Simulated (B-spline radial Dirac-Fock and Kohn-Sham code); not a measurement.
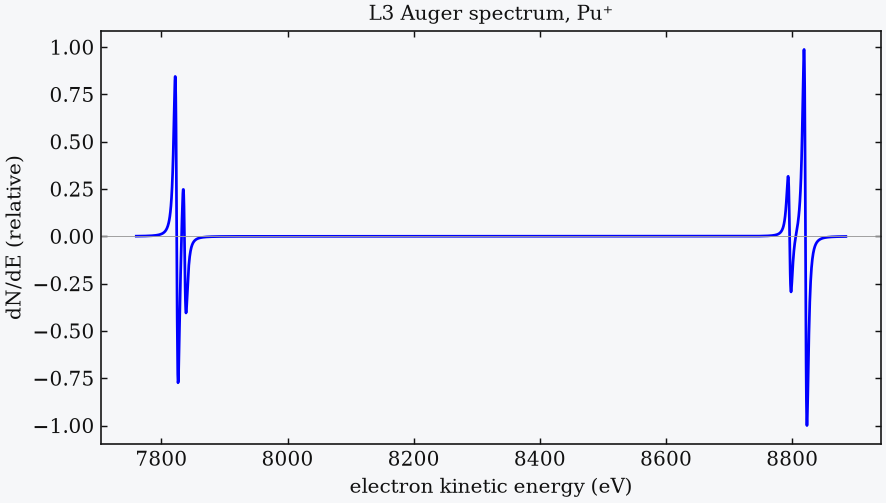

The Auger multiplet of an L3 hole with both final holes in M23, broadened by 8.0 eV full width and differentiated. Kinetic energies count from the vacuum level; very weak lines are left out. Lines are named by their largest jj component, which in light atoms can differ from the customary names. It refers to the ion Pu⁺ in the configuration [Rn] 5f6 6d1, which is not the ground configuration. Computed with a B-spline radial code: Dirac–Fock ΔSCF energies in intermediate coupling of the two holes, Coulomb rates, valence shells as spectators.

What can be read from it?

The strongest line is L3-M3M3 J=2 at 8.8210 keV (40 % of the multiplet), followed by L3-M2M3 J=2 at 7.8243 keV (33 %), L3-M2M3 J=1 at 7.8369 keV (15 %), L3-M3M3 J=0 at 8.7958 keV (12 %). The lines shown span 7.824 keV to 8.821 keV.
